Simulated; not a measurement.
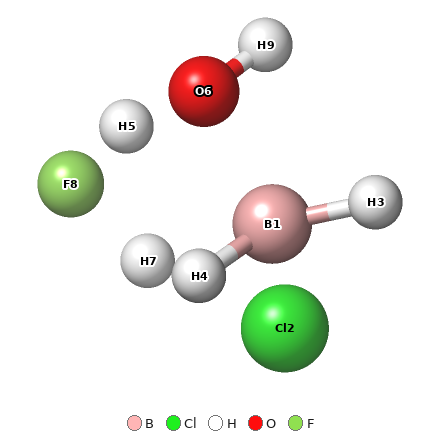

The system is the reacting system BClFH5O (fragments BClH₄O + FH where the first distance is long, BH₃O + ClH + FH where the second is long); the picture shows the reference structure. First axis: distance Cl2–H7 (bond that forms). Second axis: distance B1–Cl2 (bond that breaks). Relaxed at each point: all other coordinates. The grid has 10 × 10 points. Points are written as (first, second). Energies: kcal/mol, counted from the lowest grid point. Energies and slopes of some neighbouring points disagree (a jump in structure or state, or too coarse a mesh). The reference is spin-restricted, so regions where a bond is pulled apart into radicals lie too high. Computed with RKS B3LYP-D4/def2-SVP.

Its coordinates:

```xyz
9

B    -0.8500   -0.1351   -0.8041
Cl    1.2240   -0.3376   -1.4066
H    -1.3779   -1.1362   -1.1940
H    -1.1489    0.9880   -1.0807
H     0.3547    0.4343    1.2041
O    -0.7030   -0.2138    0.9304
H     1.6284    0.5591    0.0398
F     1.4250    0.9817    1.1416
H    -0.5522   -1.1404    1.1693
```

Range: distance Cl2–H7 (bond that forms) from 1.197 to 2.997 Å; distance B1–Cl2 (bond that breaks) from 1.674 to 3.474 Å.

Predict the map.

The lowest grid point is at (2.060 Å, 1.949 Å). Some other grid points that lie below all their computed neighbours, which need not make them true minima: (1.312 Å, 2.989 Å) (2.9 kcal/mol higher). The energy also falls towards the edge at (2.281 Å, 3.474 Å) (5.0 kcal/mol above the lowest), where a further well may lie outside the range. The highest grid point, (1.197 Å, 1.674 Å), lies 47.9 kcal/mol above the lowest.

```
second ↓, first →  1.197  1.312  1.472  1.653  1.850  2.060  2.281  2.512  2.751  2.997
            3.474    8.0    3.2    8.9   20.4    7.5    5.3    5.0    5.7    6.7    7.7
            3.228    7.8    2.9    8.4   19.4    9.1    6.6    6.2    6.8    7.7    8.6
            2.989    7.9    2.9    8.1   18.1   11.3    8.6    8.1    8.5    9.2   10.0
            2.758    8.5    3.3    8.1   16.6   20.3   11.4   10.6   10.9   11.5   12.0
            2.537   10.0    4.5    8.4   13.8   14.9   17.0   19.6   22.1   24.1   14.4
            2.327   12.6    6.7    9.2    9.5    8.9   10.1   12.4   15.0   17.5   19.5
            2.130   16.7   10.1    9.7    5.3    3.3    3.6    5.4    7.6    9.8   11.7
            1.949   23.1   15.7   10.1    3.4    0.4    0.0    1.2    3.0    4.8    6.4
            1.789   33.9   25.5   15.3    7.1    3.2    2.3    3.0    4.4    5.8    7.2
            1.674   47.9   38.9   25.7   16.6   12.1   10.8   11.2   12.3   13.5   14.6
```

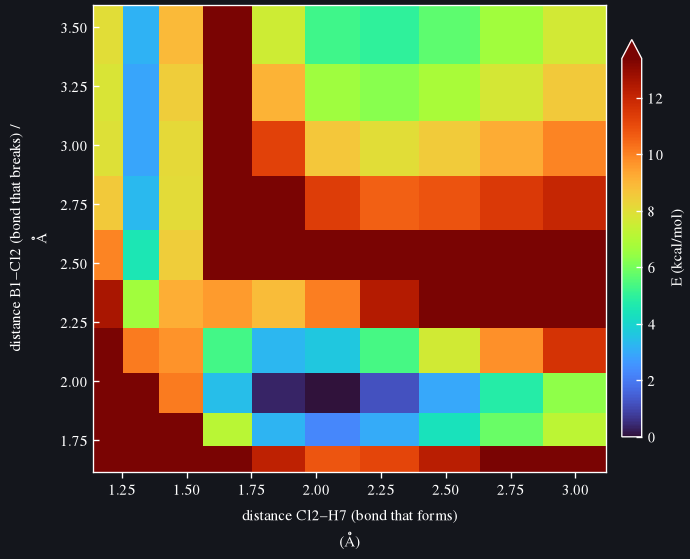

Drawn: one coloured cell a grid point, one colour for all values above the top of the scale.

Each point was launched as `dft run input.yaml --threads 1 --pin off --max-ram 2560MiB --backend cpu --events-out ev --progress --plain --runs-dir out`. Time for the 100 points that were run: 35 min on 1 thread of Arm Neoverse V2, on a shared host.
